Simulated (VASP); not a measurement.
# Electron bands of ZrC

ZrC (space group Fm3̄m, No. 225); a = 4.649 Å. The plot shows bands taken from a PBEsol calculation by VASP (8 × 8 × 8 k-points). Zero is the Fermi level.

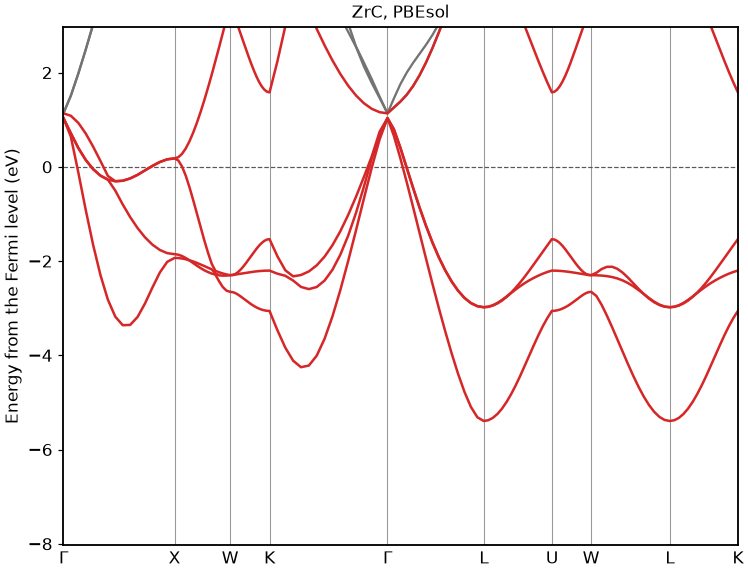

Four bands cross the Fermi level on these lines, so there is no gap. The lowest of them runs from −5.40 eV at L to 1.03 eV at Γ. Another, higher up, runs from −2.98 eV at L to 1.03 eV at Γ.

The run (VASP, SCF and bands, PBEsol with dispersion, ZrC, 2 atoms, k-mesh 8×8×8, cutoff 520 eV) took 16 s on 1 MPI rank of Intel Xeon 6975P-C (Granite Rapids), shared host.
